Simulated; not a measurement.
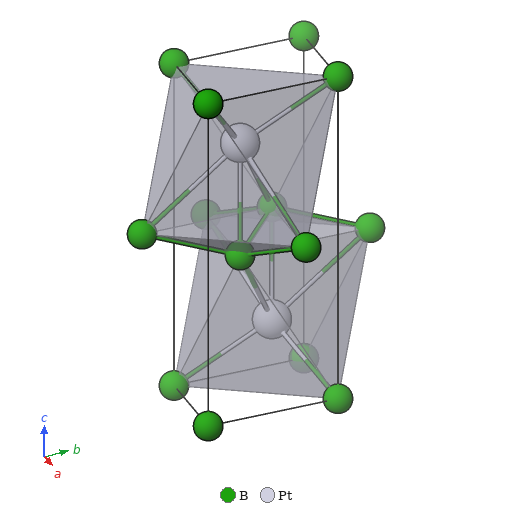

System: B₃Pt₂, space group P-3m1 (No. 164) (cell built by us, not taken from a database). The picture shows the cell.

Input of the run:
```
crystal:
  lattice:
    - [3.1687657995, 0.0, 0.0]
    - [-1.5843828998, 2.744231681, 0.0]
    - [0.0, 0.0, 6.0772644593]
  atoms:
    - { symbol: B, position: [0.0, 0.0, 0.0] }
    - { symbol: B, position: [0.3333333333, 0.6666666667, 0.5398643764] }
    - { symbol: B, position: [0.6666666667, 0.3333333333, 0.4601356236] }
    - { symbol: Pt, position: [0.3333333333, 0.6666666667, 0.1912349032] }
    - { symbol: Pt, position: [0.6666666667, 0.3333333333, 0.8087650968] }
basis:
  ecutwfc: 420
kpoints:
  mp_grid: { grid: [12, 12, 6] }
hamiltonian:
  xc: pbesol
scf:
  occupations: { method: fermi_dirac, width: 0.15 }
output:
  forces: true
  stress: true
  eigenvalues: true
elastic:
  mode: clamped_ion
  amplitude: 0.005
```

How it was computed, with an electronic-structure code: elastic stress-strain coefficients at zero temperature from small strains of the given cell, Voigt order xx yy zz yz xz xy, Cartesian axes of the cell vectors; plane waves with PAW datasets, Γ-centred k mesh. Level: PBEsol, no spin polarisation.

wave cutoff 420 eV; k mesh 12×12×6; occupations Fermi–Dirac; smearing width 0.15 eV; ions clamped; strain amplitude 0.005.

What does the calculation give for the Young's modulus as a surface whose radius and colour give its value in each direction?

Over all directions E runs from 100 to 296 GPa, a ratio of 3.0, a strong anisotropy. E is 176 GPa along x, 176 GPa along y and 263 GPa along z, and 111 GPa along the body diagonal x + y + z. The Hill averages are K = 256 GPa and G = 70 GPa with the ions clamped, Poisson's ratio 0.37; K/G = 3.63, above Pugh's empirical 1.75, a sign of ductile behaviour in a metal.

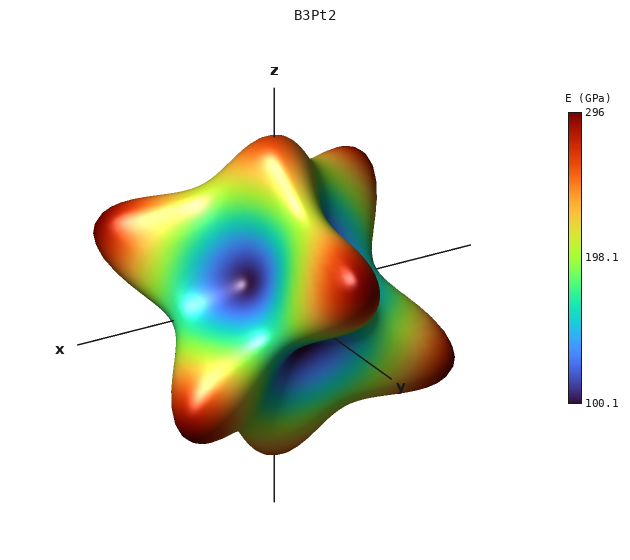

Caveats: metal sensitive to the k mesh.

Cost: the PBEsol elastic-constant run behind this (5 atoms in its input) took 2.8 min of wall time on one thread (processor not recorded). The program was a development build.
